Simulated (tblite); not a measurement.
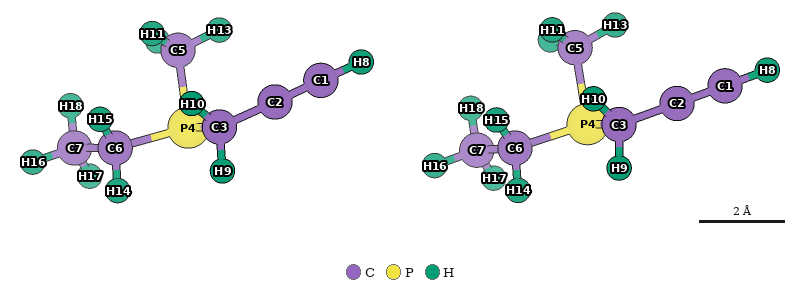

Two geometries of C6H11P, drawn at one scale. One is the start of a relaxation, the other its converged end. The picture is a ball-and-stick view, seen at a tilt.

Theory: GFN2-xTB geometry optimisation, gas phase (tblite 0.8.0). 

Q: Which geometry has the lower energy?

A: The left one is the relaxed one. The largest move after the best rigid fit is that of an H atom, 0.25 Å. Largest moves by element: H 0.25 Å, C 0.16 Å, P 0.11 Å. Among the contacts that change: C–H 1.066 → 1.049 Å, C–C 1.459 → 1.441 Å, C–P 1.862 → 1.877 Å, C–C 1.210 → 1.197 Å. Among the angles between lasting bonds that change: C–P–C 99.0° → 96.3°, P–C–H 110.7° → 108.2°, C–P–C 99.7° → 97.3°. The energy falls by 0.065 eV in 84 geometry steps.

Run time: the GFN2-xTB geometry optimisation behind this (18 atoms in its input) took 0.32 s of wall time on one thread of AMD EPYC 9R45, with a peak memory of 0.18 GiB. The host was shared, so the time is rough.
